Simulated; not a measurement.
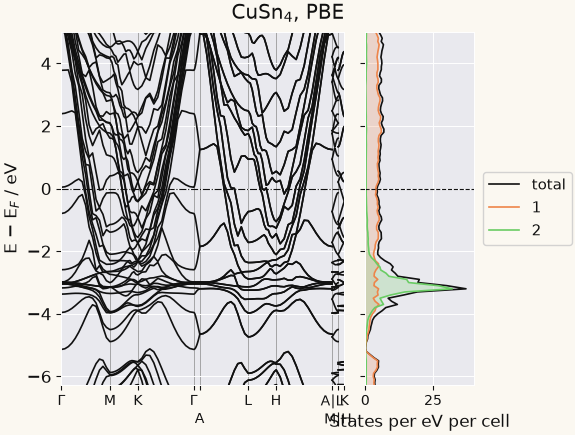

Band structure and density of states. Energies are counted from the Fermi level. The partial curves are projected on Löwdin-orthogonalised atomic shells.

The material is CuSn₄, space group P6_3/mmc, 10 atoms in the cell.

DFT PBE, scalar-relativistic, plane waves, PAW, no spin polarisation, 12×12×2 k mesh, 420 eV cutoff.

Q: The numbered curves are projections. Which is which? The candidates: Cu, Sn.

A: 1 is Sn; 2 is Cu.

Q: Does this material conduct, going by its bands?

A: A metal: 12 bands cross the Fermi level along this path.

The structure is an invented one, so it need not be a known or stable phase.

The PBE single point behind this (10 atoms in its input) needed 4.7 min on one thread of Arm Neoverse V2, with a peak memory of 1.8 GiB. The host was shared, so the time is rough. The program was a development build.
